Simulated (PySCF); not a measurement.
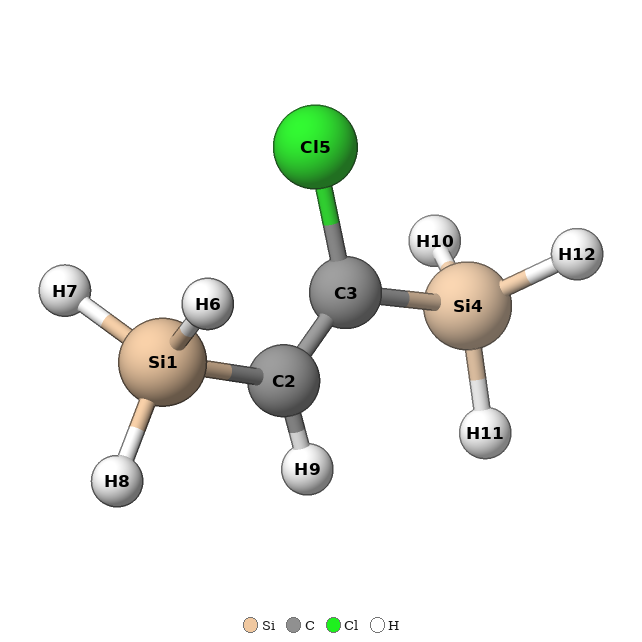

The computed structure is the end point of a PBE0-D3(BJ)/def2-SVP optimisation. No frequency run is at hand to confirm it as a minimum. Method: B3LYP/pcJ-1 indirect spin-spin coupling, non-relativistic, gas phase (PySCF 2.14.0). Isotopes: 13C, 1H, 29Si.

Give the spin–spin coupling constants of these pairs, with the number of bonds between them: Si1/C2, Si1/H8, Si1/H7, Si1/H6, C3/Si4, Si4/H11, Si4/H10, Si1/H9, C2/Si4, Si1/Si4.

| pair | bonds apart | J (Hz) |
| --- | --- | --- |
| Si1, C2 | 1 | −64.9 |
| Si1, H8 | 1 | −210.4 |
| Si1, H7 | 1 | −228.5 |
| Si1, H6 | 1 | −228.6 |
| C3, Si4 | 1 | −75.5 |
| Si4, H11 | 1 | −217.2 |
| Si4, H10 | 1 | −227.8 |
| Si1, H9 | 2 | −8.3 |
| C2, Si4 | 2 | −5.5 |
| Si1, Si4 | 3 | 8.1 |

Timing: the B3LYP/pcJ-1 indirect spin-spin coupling run behind this (12 atoms in its input) took 37 s on one thread of Arm Neoverse V1, with a peak memory of 1.1 GiB. The host was shared with other jobs.
